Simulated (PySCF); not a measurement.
**Property calculation of CH$_{6}$FNSSi**

System: CH$_{6}$FNSSi, SMILES NC(F)([SiH3])S.
Method: HF/6-31G*, RHF (PySCF 2.14.0).

The geometry comes from this level: PBE0-D4/def2-TZVP.

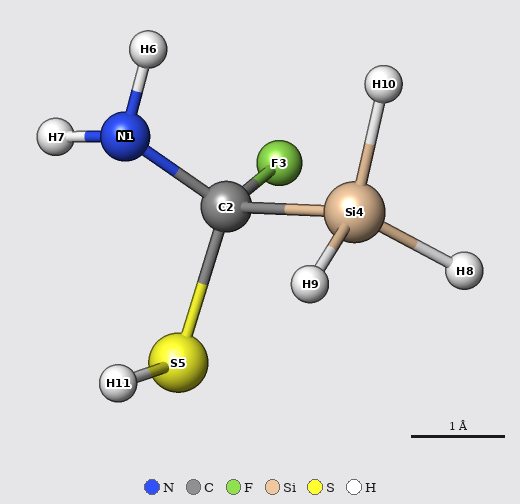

Figure 1. The structure as given in the input (ball-and-stick view, seen at a tilt; atoms are numbered from 1 in the order of the input). Bond lengths as drawn: C–F 1.42 Å, C–N 1.40 Å, C–S 1.83 Å, C–Si 1.91 Å, H–N 1.01 Å, H–S 1.34 Å and H–Si 1.48 to 1.49 Å.

**The input (run.py)**
```python
# NC(F)([SiH3])S
import numpy
from pyscf import gto, scf, lo

mol = gto.M(
    atom=[
    ('N', (-0.255900, 0.937900, 1.111700)),
    ('C', (0.048700, 0.532000, -0.191700)),
    ('F', (1.057800, 1.325800, -0.790200)),
    ('Si', (0.626800, -1.285500, -0.288300)),
    ('S', (-1.378700, 0.805600, -1.303800)),
    ('H', (0.510600, 0.799900, 1.757600)),
    ('H', (-0.603600, 1.888400, 1.155800)),
    ('H', (1.130100, -1.552400, -1.654400)),
    ('H', (-0.525900, -2.161600, 0.032800)),
    ('H', (1.708200, -1.499600, 0.713800)),
    ('H', (-2.252900, 0.152500, -0.522700)),
],
    max_memory=1860,
    basis='6-31g*',
    verbose=4,
)

mf = scf.RHF(mol)
mf.conv_tol = 1e-10
mf.kernel()
if not mf.converged:
    mf = mf.newton().run(mf.mo_coeff, mf.mo_occ)

e_tot = mf.e_tot
print('Final energy', e_tot)
mf.analyze()
quad = mf.quad_moment()
occ = mf.mo_coeff[:, mf.mo_occ > 0]
iaos = lo.vec_lowdin(lo.iao.iao(mol, occ), mf.get_ovlp())
c = iaos.T @ mf.get_ovlp() @ occ
pop_iao, q_iao = scf.hf.mulliken_pop(lo.iao.reference_mol(mol), (c * mf.mo_occ[mf.mo_occ > 0]) @ c.T, numpy.eye(c.shape[0]), verbose=0)
print('IAO charges', numpy.round(q_iao, 4))
```

Machine: 1 thread of Arm Neoverse V1, 24 GiB of memory available, shared host.

Run as:
```bash
OMP_NUM_THREADS=1 python run.py
```

**Log**
```
PySCF version 2.14.0

[INPUT] num. atoms = 11
[INPUT] num. electrons = 58
[INPUT] charge = 0
[INPUT] spin (= nelec alpha-beta = 2S) = 0
[INPUT] symmetry False subgroup None
[INPUT] Mole.unit = angstrom
[INPUT] Symbol           X                Y                Z      unit          X                Y                Z       unit  Magmom
[INPUT]  1 N     -0.255900000000   0.937900000000   1.111700000000 AA   -0.483580915276   1.772374132230   2.100808532679 Bohr   0.0
[INPUT]  2 C      0.048700000000   0.532000000000  -0.191700000000 AA    0.092029662266   1.005334298269  -0.362260498079 Bohr   0.0
[INPUT]  3 F      1.057800000000   1.325800000000  -0.790200000000 AA    1.998952294565   2.505398895948  -1.493261583631 Bohr   0.0
[INPUT]  4 Si     0.626800000000  -1.285500000000  -0.288300000000 AA    1.184480334877  -2.429242933128  -0.544808041712 Bohr   0.0
[INPUT]  5 S     -1.378700000000   0.805600000000  -1.303800000000 AA   -2.605365407938   1.522363365950  -2.463824921208 Bohr   0.0
[INPUT]  6 H      0.510600000000   0.799900000000   1.757600000000 AA    0.964894159203   1.511591927040   3.321382636536 Bohr   0.0
[INPUT]  7 H     -0.603600000000   1.888400000000   1.155800000000 AA   -1.140638688787   3.568558813629   2.184145454772 Bohr   0.0
[INPUT]  8 H      1.130100000000  -1.552400000000  -1.654400000000 AA    2.135579493371  -2.933610835775  -3.126362900480 Bohr   0.0
[INPUT]  9 H     -0.525900000000  -2.161600000000   0.032800000000 AA   -0.993806968909  -4.084831990860   0.061983016886 Bohr   0.0
[INPUT] 10 H      1.708200000000  -1.499600000000   0.713800000000 AA    3.228030165982  -2.833833296398   1.348886507715 Bohr   0.0
[INPUT] 11 H     -2.252900000000   0.152500000000  -0.522700000000 AA   -4.257363986033   0.288183233996  -0.987759845310 Bohr   0.0

nuclear repulsion = 307.606974429567
number of shells = 46
number of NR pGTOs = 207
number of NR cGTOs = 90
basis = 6-31g*
ecp = {}

******** <class 'pyscf.scf.hf.RHF'> ********
method = RHF
initial guess = minao
damping factor = 0
level_shift factor = 0
DIIS = <class 'pyscf.scf.diis.CDIIS'>
diis_start_cycle = 1
diis_space = 8
diis_damp = 0
SCF conv_tol = 1e-10
SCF conv_tol_grad = None
SCF max_cycles = 50
direct_scf = True
direct_scf_tol = 1e-13
Set gradient conv threshold to 1e-05
Initial guess from minao.
init E= -882.028182971237
  HOMO = -0.260011255335431  LUMO = 0.0682730543059331  gap/eV = 8.93307
cycle= 1 E= -881.51067800501  delta_E= 0.518  |g|= 0.669  |ddm|= 2.89
  HOMO = -0.372087107747259  LUMO = 0.0997574769153444  gap/eV = 12.83955
cycle= 2 E= -881.603381742853  delta_E= -0.0927  |g|= 0.433  |ddm|= 0.908
  HOMO = -0.363673508006571  LUMO = 0.13042643925563  gap/eV = 13.44514
cycle= 3 E= -881.639283953458  delta_E= -0.0359  |g|= 0.0618  |ddm|= 0.338
  HOMO = -0.368813883037041  LUMO = 0.135300909785702  gap/eV = 13.71766
cycle= 4 E= -881.641313038226  delta_E= -0.00203  |g|= 0.0154  |ddm|= 0.134
  HOMO = -0.36812132904283  LUMO = 0.135194847111889  gap/eV = 13.69593
cycle= 5 E= -881.641430856923  delta_E= -0.000118  |g|= 0.00514  |ddm|= 0.0354
  HOMO = -0.368511702546763  LUMO = 0.135315585786652  gap/eV = 13.70984
cycle= 6 E= -881.641442785046  delta_E= -1.19e-05  |g|= 0.00155  |ddm|= 0.011
  HOMO = -0.36872955451056  LUMO = 0.135334330258872  gap/eV = 13.71628
cycle= 7 E= -881.641444252478  delta_E= -1.47e-06  |g|= 0.000404  |ddm|= 0.00428
  HOMO = -0.368680732783079  LUMO = 0.135369159220899  gap/eV = 13.71590
cycle= 8 E= -881.641444368683  delta_E= -1.16e-07  |g|= 0.000114  |ddm|= 0.00115
  HOMO = -0.368712153440302  LUMO = 0.135371204262734  gap/eV = 13.71681
cycle= 9 E= -881.641444379195  delta_E= -1.05e-08  |g|= 3.16e-05  |ddm|= 0.000372
  HOMO = -0.368710467092675  LUMO = 0.135371079108555  gap/eV = 13.71676
cycle= 10 E= -881.641444379966  delta_E= -7.71e-10  |g|= 1.02e-05  |ddm|= 9.63e-05
  HOMO = -0.368711271753849  LUMO = 0.135371414804645  gap/eV = 13.71679
cycle= 11 E= -881.64144438003  delta_E= -6.37e-11  |g|= 3.35e-06  |ddm|= 2.74e-05
  HOMO = -0.368711686340895  LUMO = 0.135371332943075  gap/eV = 13.71680
```

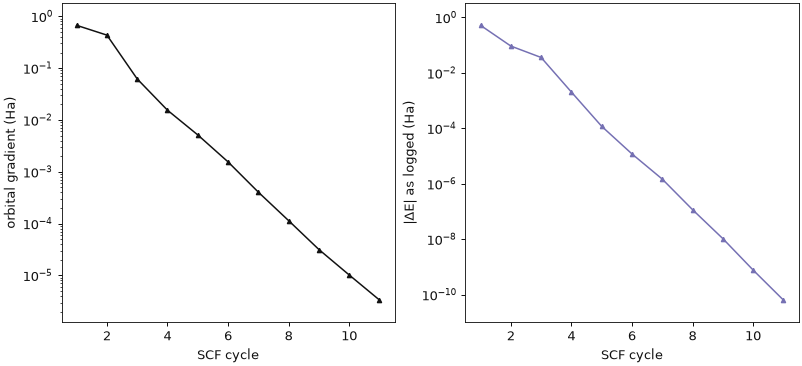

Figure 2. Convergence of the self-consistent field: orbital gradient and size of the energy change against the SCF cycle. The residual falls at every step.

```
Extra cycle  E= -881.641444380039  delta_E= -9.09e-12  |g|= 1.67e-06  |ddm|= 7e-06
converged SCF energy = -881.641444380039
Final energy -881.6414443800389
**** SCF Summaries ****
Total Energy =                        -881.641444380038934
Nuclear Repulsion Energy =             307.606974429566549
One-electron Energy =                -1832.196585596778959
Two-electron Energy =                  642.948166787173477
Two-electron Coulomb Energy =          712.446499270189747
DFT Exchange-Correlation Energy =      -69.498332483016270
HOMO-LUMO gap [eV] =                    13.716797623863211
**** MO energy ****
MO #1   energy= -91.9453482685303  occ= 2
MO #2   energy= -68.7701859056244  occ= 2
MO #3   energy= -26.2788698025846  occ= 2
MO #4   energy= -15.5755284479681  occ= 2
MO #5   energy= -11.3663206785448  occ= 2
MO #6   energy= -8.9636682187608   occ= 2
MO #7   energy= -6.64563199964659  occ= 2
MO #8   energy= -6.64422375857175  occ= 2
MO #9   energy= -6.64187288281302  occ= 2
MO #10  energy= -6.13468226282729  occ= 2
MO #11  energy= -4.23994490319335  occ= 2
MO #12  energy= -4.23977530839279  occ= 2
MO #13  energy= -4.23953811370478  occ= 2
MO #14  energy= -1.58619950969025  occ= 2
MO #15  energy= -1.22723412522266  occ= 2
MO #16  energy= -1.01432615240405  occ= 2
MO #17  energy= -0.857570501703162 occ= 2
MO #18  energy= -0.75528050580568  occ= 2
MO #19  energy= -0.706763242843321 occ= 2
MO #20  energy= -0.693104998307903 occ= 2
MO #21  energy= -0.66075245383661  occ= 2
MO #22  energy= -0.648864216967608 occ= 2
MO #23  energy= -0.5494654207637   occ= 2
MO #24  energy= -0.526013204847381 occ= 2
MO #25  energy= -0.493554401613562 occ= 2
MO #26  energy= -0.489163760163084 occ= 2
MO #27  energy= -0.448181842146094 occ= 2
MO #28  energy= -0.439357549238467 occ= 2
MO #29  energy= -0.368711686340895 occ= 2
MO #30  energy= 0.135371332943075  occ= 0
MO #31  energy= 0.172210573081947  occ= 0
MO #32  energy= 0.185700266309338  occ= 0
MO #33  energy= 0.194728131869111  occ= 0
MO #34  energy= 0.220497498657467  occ= 0
MO #35  energy= 0.239980305127866  occ= 0
MO #36  energy= 0.294075824426529  occ= 0
MO #37  energy= 0.298062282069739  occ= 0
MO #38  energy= 0.31110762256741   occ= 0
MO #39  energy= 0.358390696037722  occ= 0
MO #40  energy= 0.360791292937829  occ= 0
MO #41  energy= 0.412858329220193  occ= 0
MO #42  energy= 0.460239446883229  occ= 0
MO #43  energy= 0.51480595346478   occ= 0
MO #44  energy= 0.528950826446395  occ= 0
MO #45  energy= 0.561035463344524  occ= 0
MO #46  energy= 0.59221256999805   occ= 0
MO #47  energy= 0.621429793763725  occ= 0
MO #48  energy= 0.715035891733952  occ= 0
MO #49  energy= 0.762775695803895  occ= 0
MO #50  energy= 0.822837977377938  occ= 0
MO #51  energy= 0.845520582591989  occ= 0
MO #52  energy= 0.868153885887636  occ= 0
MO #53  energy= 0.882952068720378  occ= 0
MO #54  energy= 0.950263451090505  occ= 0
MO #55  energy= 0.96034318483056   occ= 0
MO #56  energy= 0.981266265273617  occ= 0
MO #57  energy= 1.00867954438649   occ= 0
MO #58  energy= 1.02660248847459   occ= 0
MO #59  energy= 1.08703373297995   occ= 0
MO #60  energy= 1.13570267420798   occ= 0
MO #61  energy= 1.19166018782008   occ= 0
MO #62  energy= 1.20449729532234   occ= 0
MO #63  energy= 1.22729666277897   occ= 0
MO #64  energy= 1.24207742601644   occ= 0
MO #65  energy= 1.297570225447     occ= 0
MO #66  energy= 1.32877456043732   occ= 0
MO #67  energy= 1.40786975466311   occ= 0
MO #68  energy= 1.43756839405631   occ= 0
MO #69  energy= 1.45159495646479   occ= 0
MO #70  energy= 1.50040111194184   occ= 0
MO #71  energy= 1.55570482610636   occ= 0
MO #72  energy= 1.6807641546016    occ= 0
MO #73  energy= 1.7085215618037    occ= 0
MO #74  energy= 1.72880760270511   occ= 0
MO #75  energy= 1.78806822341951   occ= 0
MO #76  energy= 1.82037687458955   occ= 0
MO #77  energy= 2.08382157050897   occ= 0
MO #78  energy= 2.15526914312475   occ= 0
MO #79  energy= 2.17440348820531   occ= 0
MO #80  energy= 2.2358056701555    occ= 0
MO #81  energy= 2.37424601841963   occ= 0
MO #82  energy= 2.37945821116974   occ= 0
MO #83  energy= 2.43359131894259   occ= 0
MO #84  energy= 2.53858193062585   occ= 0
MO #85  energy= 2.55221974804455   occ= 0
MO #86  energy= 2.67522495951186   occ= 0
MO #87  energy= 2.90450412942619   occ= 0
MO #88  energy= 2.91023638769527   occ= 0
MO #89  energy= 3.06258988115101   occ= 0
MO #90  energy= 3.42960914868313   occ= 0
 ** Mulliken pop on meta-lowdin orthogonal AOs  **
 ** Mulliken pop  **
pop of  0 N 1s            1.99998
pop of  0 N 2s            1.29717
pop of  0 N 3s            0.00338
pop of  0 N 2px           1.52472
pop of  0 N 2py           1.40477
pop of  0 N 2pz           1.20190
pop of  0 N 3px           0.01067
pop of  0 N 3py           0.00795
pop of  0 N 3pz           0.00352
pop of  0 N 3dxy          0.00108
pop of  0 N 3dyz          0.00037
pop of  0 N 3dz^2         0.00224
pop of  0 N 3dxz          0.00296
pop of  0 N 3dx2-y2       0.00343
pop of  1 C 1s            1.99998
pop of  1 C 2s            1.04237
pop of  1 C 3s            0.00388
pop of  1 C 2px           0.82976
pop of  1 C 2py           1.07599
pop of  1 C 2pz           0.87557
pop of  1 C 3px           0.00453
pop of  1 C 3py           0.00320
pop of  1 C 3pz           0.00676
pop of  1 C 3dxy          0.00334
pop of  1 C 3dyz          0.00305
pop of  1 C 3dz^2         0.00432
pop of  1 C 3dxz          0.00571
pop of  1 C 3dx2-y2       0.00419
pop of  2 F 1s            1.99999
pop of  2 F 2s            1.86658
pop of  2 F 3s            0.00314
pop of  2 F 2px           1.76568
pop of  2 F 2py           1.84257
pop of  2 F 2pz           1.90133
pop of  2 F 3px           0.00181
pop of  2 F 3py           0.00226
pop of  2 F 3pz           0.00206
pop of  2 F 3dxy          0.00223
pop of  2 F 3dyz          0.00112
pop of  2 F 3dz^2         0.00084
pop of  2 F 3dxz          0.00153
pop of  2 F 3dx2-y2       0.00116
pop of  3 Si 1s           2.00000
pop of  3 Si 2s           1.99994
pop of  3 Si 3s           1.03277
pop of  3 Si 4s           0.00746
pop of  3 Si 2px          1.99999
pop of  3 Si 2py          1.99999
pop of  3 Si 2pz          1.99999
pop of  3 Si 3px          0.78068
pop of  3 Si 3py          0.64221
pop of  3 Si 3pz          0.80546
pop of  3 Si 4px          0.01517
pop of  3 Si 4py          0.01753
pop of  3 Si 4pz          0.01488
pop of  3 Si 3dxy         0.01178
pop of  3 Si 3dyz         0.00250
pop of  3 Si 3dz^2        0.01408
pop of  3 Si 3dxz         0.01503
pop of  3 Si 3dx2-y2      0.00949
pop of  4 S 1s            2.00000
pop of  4 S 2s            1.99998
pop of  4 S 3s            1.70917
pop of  4 S 4s            0.00509
pop of  4 S 2px           1.99996
pop of  4 S 2py           1.99999
pop of  4 S 2pz           1.99998
pop of  4 S 3px           0.98222
pop of  4 S 3py           1.78346
pop of  4 S 3pz           1.51131
pop of  4 S 4px           0.01772
pop of  4 S 4py           0.00605
pop of  4 S 4pz           0.00402
pop of  4 S 3dxy          0.00543
pop of  4 S 3dyz          0.00539
pop of  4 S 3dz^2         0.00111
pop of  4 S 3dxz          0.01553
pop of  4 S 3dx2-y2       0.00255
pop of  5 H 1s            0.77143
pop of  5 H 2s            0.01361
pop of  6 H 1s            0.76727
pop of  6 H 2s            0.01464
pop of  7 H 1s            1.10992
pop of  7 H 2s            0.00162
pop of  8 H 1s            1.12249
pop of  8 H 2s            0.00151
pop of  9 H 1s            1.12965
pop of  9 H 2s            0.00130
pop of  10 H 1s           0.92269
pop of  10 H 2s           0.00689
 ** Mulliken atomic charges  **
charge of    0N =     -0.46415
charge of    1C =      0.13735
charge of    2F =     -0.39229
charge of    3Si =      0.63107
charge of    4S =     -0.04896
charge of    5H =      0.21496
charge of    6H =      0.21810
charge of    7H =     -0.11154
charge of    8H =     -0.12400
charge of    9H =     -0.13095
charge of   10H =      0.07042
Dipole moment(X, Y, Z, Debye): -0.24961, -0.69574,  2.16064
Traceless quadrupole moment (Debye*A):

IAO charges [-0.5699  0.0963 -0.3946  0.7888 -0.0182  0.2546  0.2575 -0.1474 -0.1611
 -0.167   0.0609]
```

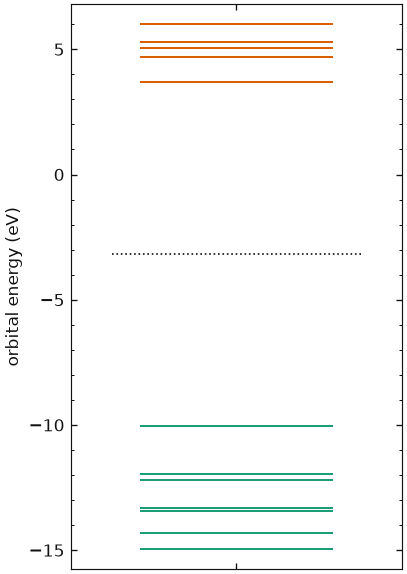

Figure 3. Orbital energies near the frontier; the dotted line parts filled from empty levels, and levels within 0.02 eV of each other stand side by side. Highest filled −10.03 eV, lowest empty 3.68 eV, 13.71 eV apart.

**Key numbers**

| quantity | value |
| --- | --- |
| outcome | converged |
| total energy | −881.641444 hartree |
| basis functions | 90 |
| HOMO | −10.03 eV |
| LUMO | 3.68 eV |
| dipole moment | 2.28 D |
| wall time | 3 s |
| peak memory | 0.18 GiB |
